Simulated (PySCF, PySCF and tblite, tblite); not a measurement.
# C4H10SeSi: a path driven as ring inversion, and NMR exchange

Aim: the barrier and rate of ring inversion in C4H10SeSi (`C1C[Se]CC[SiH2]1`), and what it does to NMR lines.

Computed with tblite 0.8.0 (tight binding) and PySCF 2.14.0 (DFT, with response routines of our own); each step states its level. Atoms count from 0 throughout.

## (1) The molecule as given

16 atoms, charge 0, multiplicity 1; geometry from: force field or distance geometry start.

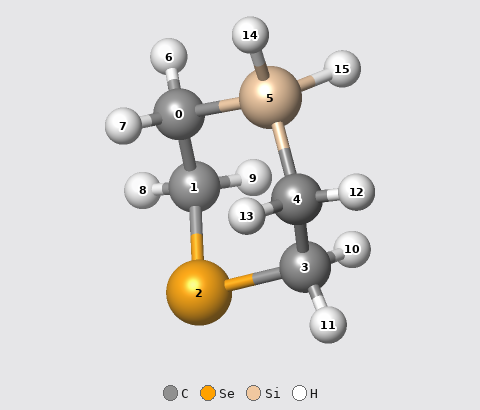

The starting geometry (carbon grey, selenium orange, silicon light orange, hydrogen white), atoms numbered.

## (2) GFN2-xTB relaxation, start minimum

Job settings and geometry (Å):

```
{"job": {"xc": "GFN2-xTB", "basis": "xTB", "kind": "relax"}, "charge": 0, "multiplicity": 1}
C      1.281300     0.747200    -0.628500
C      1.620400    -0.658200    -0.177400
Se     0.312000    -1.972600    -0.781000
C     -1.095600    -1.308800     0.413800
C     -1.605400     0.057000     0.003900
Si    -0.285100     1.361900     0.216100
H      2.105800     1.444100    -0.382000
H      1.124800     0.766400    -1.722900
H      2.612900    -0.947700    -0.599700
H      1.712400    -0.705600     0.943400
H     -0.719000    -1.290800     1.465000
H     -1.942300    -2.040100     0.387100
H     -2.486500     0.340300     0.626700
H     -1.912100     0.031700    -1.071500
H     -0.717700     2.645300    -0.370000
H     -0.013600     1.538800     1.665800
```

Command:

```sh
> OMP_NUM_THREADS=1 python ens_run.py task.json out
```

This one command runs the whole study; its stages follow in the order run.

What it wrote:

```text
step      E/eV     max force
  0    -504.68533    1.296
  1    -504.77793    0.474
  2    -504.80466    0.311
  3    -504.81711    0.228
  4    -504.82605    0.179
  5    -504.82965    0.133
  6    -504.83276    0.145
  7    -504.83463    0.097
  8    -504.83577    0.075
  9    -504.83639    0.065
 10    -504.83696    0.063
 11    -504.83760    0.093
 12    -504.83823    0.091
 13    -504.83874    0.054
 14    -504.83913    0.049
 15    -504.83950    0.053
 16    -504.83994    0.088
 17    -504.84046    0.097
 18    -504.84097    0.071
 19    -504.84134    0.040
 20    -504.84160    0.035
 21    -504.84181    0.048
 22    -504.84202    0.047
 23    -504.84219    0.029
 24    -504.84228    0.019
 25    -504.84232    0.015
 26    -504.84235    0.014
 27    -504.84239    0.015
 28    -504.84241    0.011
 29    -504.84243    0.010
 30    -504.84244    0.009
 31    -504.84246    0.009
 32    -504.84247    0.009
 33    -504.84248    0.007
 34    -504.84248    0.005
 35    -504.84248    0.005
 36    -504.84248    0.005
 37    -504.84249    0.005
 38    -504.84249    0.005
 39    -504.84249    0.004
 40    -504.84249    0.003
 41    -504.84250    0.004
 42    -504.84250    0.005
 43    -504.84250    0.004
 44    -504.84250    0.004
 45    -504.84250    0.005
 46    -504.84251    0.007
 47    -504.84251    0.006
 48    -504.84251    0.003
 49    -504.84251    0.002
```

Run time: 0.33 s. Hardware: 1 thread of Arm Neoverse V1, shared host.

The energy fell by 0.157 eV, and the atoms moved 0.06 Å (root mean square).

## (3) Relaxed scan, ring torsion 4 driven

Job settings and geometry (Å):

```
{"job": {"xc": "GFN2-xTB", "basis": "xTB", "coordinate": [["t", [3, 4, 5, 0], 1.0]], "kind": "drive"}, "charge": 0, "multiplicity": 1}
C      1.299697     0.769361    -0.616349
C      1.670595    -0.638468    -0.181589
Se     0.325405    -1.982241    -0.698910
C     -1.147290    -1.316304     0.428462
C     -1.630256     0.064634     0.018127
Si    -0.287313     1.399600     0.228604
H      2.137474     1.432480    -0.388992
H      1.177517     0.783545    -1.701189
H      2.598024    -0.974779    -0.651867
H      1.784299    -0.708378     0.902697
H     -0.784046    -1.326503     1.458705
H     -1.936585    -2.065778     0.329916
H     -2.508817     0.314725     0.617245
H     -1.962540     0.028068    -1.021239
H     -0.723502     2.648531    -0.398260
H     -0.020259     1.580450     1.663228
```

What it wrote:

```text
point  coordinate     E/eV
  0     36.300     -504.81926
  1     22.000     -504.76924
  2      7.600     -504.71858
  3     -6.900     -504.68261
  4    -21.500     -504.66959
  5    -35.900     -504.67315
  6    -50.300     -504.68255
```

Run time: 1.7 s. Hardware: 1 thread of Arm Neoverse V1, shared host.

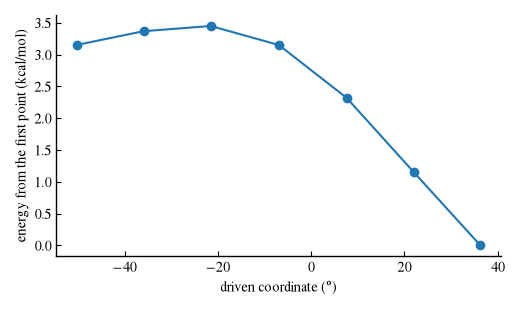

Energy along the scan.

## (4) Relaxed scan, ring torsion 1 driven

Job settings and geometry (Å):

```
{"job": {"xc": "GFN2-xTB", "basis": "xTB", "coordinate": [["t", [0, 1, 2, 3], 1.0]], "kind": "drive"}, "charge": 0, "multiplicity": 1}
C      1.409064     0.874904    -0.373966
C      1.612575    -0.583765    -0.000296
Se     0.390254    -1.778041    -0.982758
C     -1.303441    -1.343168    -0.037539
C     -1.284680    -0.018171     0.702123
Si    -0.434607     1.370767    -0.289347
H      2.016094     1.492557     0.291285
H      1.788525     1.037729    -1.383331
H      2.616851    -0.934145    -0.248663
H      1.438393    -0.761988     1.061949
H     -1.513783    -2.179916     0.633695
H     -2.058468    -1.334600    -0.825658
H     -0.770456    -0.137684     1.657664
H     -2.315493     0.246700     0.942650
H     -1.020107     1.450231    -1.630532
H     -0.587771     2.632097     0.442320
```

What it wrote:

```text
point  coordinate     E/eV
  0    -59.200     -504.73209
  1    -45.300     -504.74504
  2    -31.600     -504.74739
  3    -17.800     -504.73923
  4     -3.900     -504.73126
  5     10.000     -504.73128
  6     23.700     -504.73046
  7     37.400     -504.71870
  8     51.100     -504.69061
  9     65.300     -504.67531
```

Wall time 3.4 s (1 thread of Arm Neoverse V1, shared host).

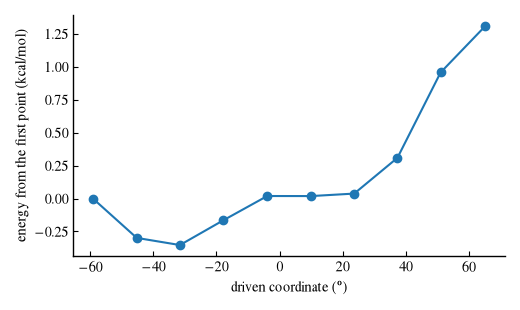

Energy along the scan.

## (5) Relaxed scan, ring torsion 5 driven

Job settings and geometry (Å):

```
{"job": {"xc": "GFN2-xTB", "basis": "xTB", "coordinate": [["t", [4, 5, 0, 1], 1.0]], "kind": "drive"}, "charge": 0, "multiplicity": 1}
C      1.082502     0.688270    -0.750683
C      1.845187    -0.387894    -0.000237
Se     0.692587    -1.670737     0.988786
C     -1.001504    -1.377059     0.024838
C     -1.637476    -0.043941     0.381214
Si    -0.381393     1.390075     0.248759
H      1.788624     1.476421    -1.016392
H      0.708105     0.284654    -1.693335
H      2.475181    -0.980515    -0.668751
H      2.479664     0.054452     0.769896
H     -1.637972    -2.221202     0.299473
H     -0.773451    -1.449923    -1.039741
H     -2.028067    -0.098601     1.397947
H     -2.495409     0.118591    -0.274495
H     -0.966995     2.509354    -0.495378
H      0.081577     1.806836     1.575379
```

What it wrote:

```text
point  coordinate     E/eV
  0    -55.000     -504.70807
  1    -42.000     -504.65442
  2    -28.400     -504.67244
  3    -15.200     -504.67874
  4     -1.900     -504.69316
  5     11.400     -504.73098
  6     24.500     -504.77816
  7     37.500     -504.82258
  8     50.200     -504.84088
```

Wall time 2.4 s (1 thread of Arm Neoverse V1, shared host).

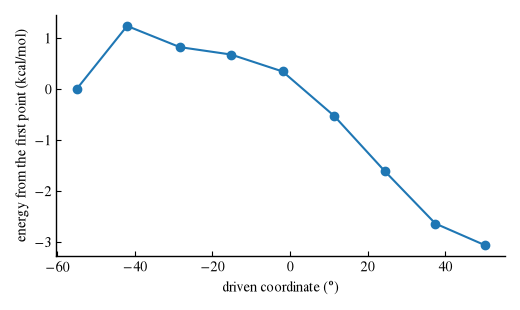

Energy along the scan.

## (6) Nudged elastic band, leg 1

Job settings and geometry (Å):

```
{"job": {"xc": "GFN2-xTB", "basis": "xTB", "kind": "neb"}, "charge": 0, "multiplicity": 1}
C      1.299697     0.769361    -0.616349
C      1.670595    -0.638468    -0.181589
Se     0.325405    -1.982241    -0.698910
C     -1.147290    -1.316304     0.428462
C     -1.630256     0.064634     0.018127
Si    -0.287313     1.399600     0.228604
H      2.137474     1.432480    -0.388992
H      1.177517     0.783545    -1.701189
H      2.598024    -0.974779    -0.651867
H      1.784299    -0.708378     0.902697
H     -0.784046    -1.326503     1.458705
H     -1.936585    -2.065778     0.329916
H     -2.508817     0.314725     0.617245
H     -1.962540     0.028068    -1.021239
H     -0.723502     2.648531    -0.398260
H     -0.020259     1.580450     1.663228
```

What it wrote:

```text
image   E - E0 / eV
  0       0.0000
  1       0.0465
  2       0.1205
  3       0.1686
  4       0.1689
  5       0.1437
  6       0.1088
```

It took 1.4 s on 1 thread of Arm Neoverse V1, shared host.

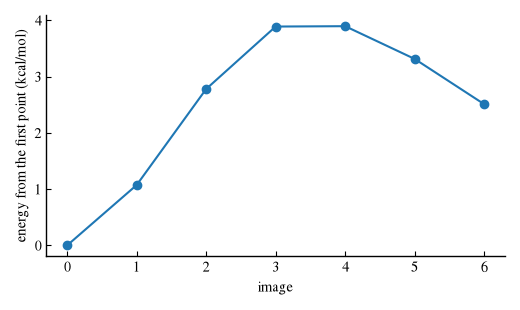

Energy along the band.

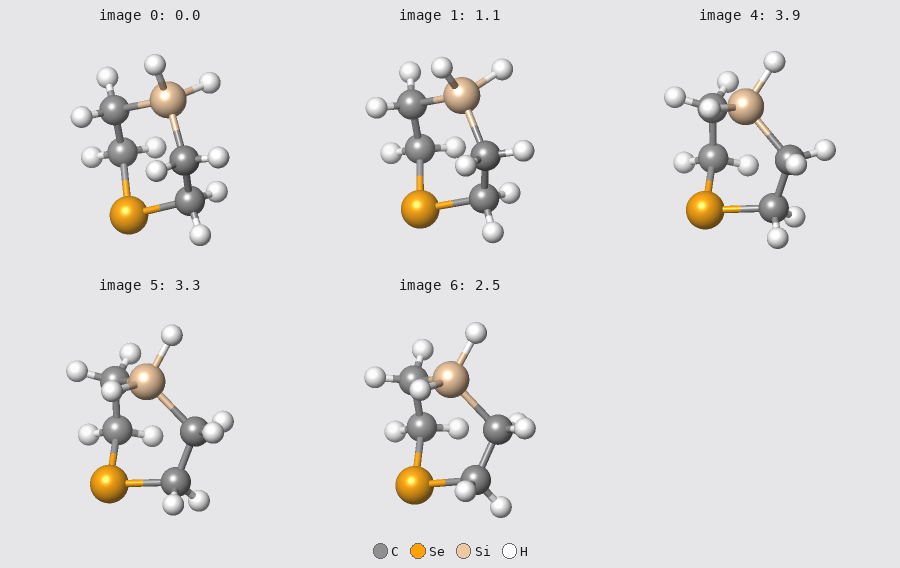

Images along the band, with energies in kcal/mol.

## (7) Saddle search, leg 1

Job settings and geometry (Å):

```
{"job": {"xc": "GFN2-xTB", "basis": "xTB", "kind": "saddle"}, "charge": 0, "multiplicity": 1}
C      1.452638     0.837097    -0.284890
C      1.596954    -0.673072    -0.215806
Se     0.186361    -1.592913    -1.235556
C     -1.169519    -1.378838     0.180316
C     -1.515946     0.066477     0.528160
Si    -0.371202     1.406471    -0.216258
H      2.040855     1.284968     0.517401
H      1.884940     1.192770    -1.221080
H      2.552907    -1.016583    -0.615402
H      1.496782    -1.038553     0.809178
H     -0.757573    -1.909107     1.042576
H     -2.040522    -1.934646    -0.170173
H     -1.536290     0.165463     1.614575
H     -2.528305     0.285939     0.188325
H     -0.827358     1.718566    -1.574957
H     -0.464722     2.585963     0.653592
```

What it wrote:

```text
step      E/eV     max force
  0    -504.67362   0.0178
  1    -504.67543   0.0677
  2    -504.67462   0.0229
  3    -504.67543   0.0229
  4    -504.67590   0.0235
  5    -504.67599   0.0166
  6    -504.67601   0.0014
lowest wavenumbers (cm-1): -59.3 85.7 173.8 222.5 311.9 374.6
```

It took 2.9 s on 1 thread of Arm Neoverse V1, shared host.

Point group C1; 1 imaginary mode, 59i cm⁻¹, carried by C4, H12, H13, C3. It was not shown to link both ends.

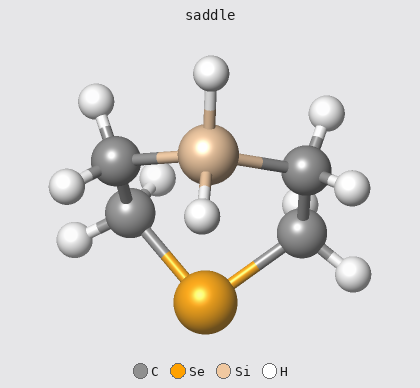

The saddle point.

## (8) Saddle search, leg 1

Job settings and geometry (Å):

```
{"job": {"xc": "GFN2-xTB", "basis": "xTB", "kind": "saddle"}, "charge": 0, "multiplicity": 1}
C      1.452297     0.820886    -0.336613
C      1.606683    -0.683935    -0.217629
Se     0.191792    -1.640821    -1.197535
C     -1.150821    -1.384678     0.221985
C     -1.566788     0.063016     0.455386
Si    -0.352166     1.422989    -0.134495
H      2.110464     1.298988     0.390817
H      1.800567     1.130104    -1.323468
H      2.562488    -1.029822    -0.616885
H      1.522633    -1.015515     0.819880
H     -0.694599    -1.816207     1.116630
H     -2.000966    -2.009620    -0.058577
H     -1.776269     0.188512     1.518912
H     -2.508783     0.248734    -0.061488
H     -0.816871     1.906623    -1.441584
H     -0.379662     2.500744     0.864664
```

What it wrote:

```text
step      E/eV     max force
  0    -504.66959   0.0297
  1    -504.67319   0.0842
  2    -504.67106   0.0234
  3    -504.67305   0.0429
  4    -504.67461   0.0502
  5    -504.67547   0.0489
  6    -504.67597   0.0401
  7    -504.67588   0.0545
  8    -504.67591   0.0365
  9    -504.67600   0.0041
 10    -504.67601   0.0057
 11    -504.67601   0.0000
lowest wavenumbers (cm-1): -60.3 85.9 173.7 222.3 311.9 374.5
```

It took 3.5 s on 1 thread of Arm Neoverse V1, shared host.

Point group C1; 1 imaginary mode, 60i cm⁻¹, carried by C4, H12, H13, C3. It was not shown to link both ends.

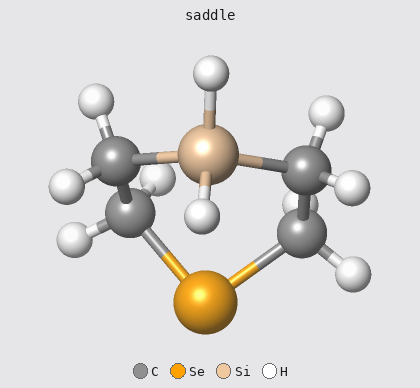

The saddle point.

## (9) Nudged elastic band, leg 3

Job settings and geometry (Å):

```
{"job": {"xc": "GFN2-xTB", "basis": "xTB", "kind": "neb"}, "charge": 0, "multiplicity": 1}
C      1.217430     0.698897    -0.674707
C      1.711623    -0.455065     0.178682
Se     0.618434    -2.096056    -0.008235
C     -1.190049    -1.309920    -0.192715
C     -1.401554    -0.076964     0.666966
Si    -0.417258     1.413360    -0.000964
H      1.991804     1.468492    -0.693593
H      1.098066     0.358387    -1.705090
H      2.716445    -0.774540    -0.108858
H      1.723547    -0.191012     1.238278
H     -1.860822    -2.125091     0.090010
H     -1.342452    -1.088982    -1.251306
H     -1.115805    -0.303034     1.696042
H     -2.469683     0.148566     0.687537
H     -1.153907     2.051556    -1.096612
H     -0.144611     2.345258     1.097881
```

What it wrote:

```text
image   E - E0 / eV
  0       0.0000
  1       0.0111
  2       0.0170
  3       0.0196
  4       0.0525
  5       0.0266
  6       0.0150
```

It took 4.1 s on 1 thread of Arm Neoverse V1, shared host; peak memory 0.2 GiB.

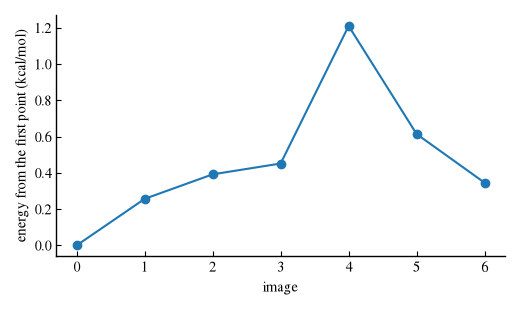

Energy along the band.

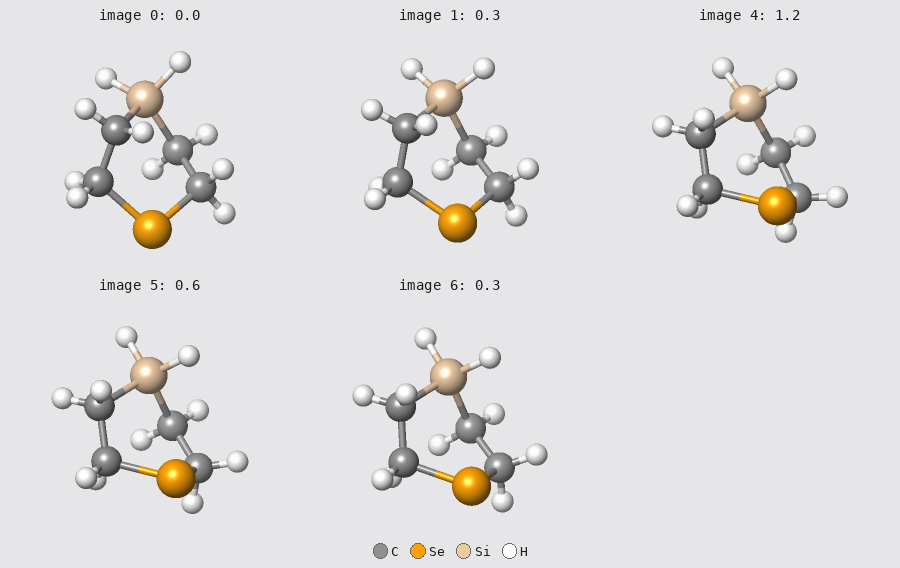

Images along the band, with energies in kcal/mol.

(Part 1 of 3 ends here.)
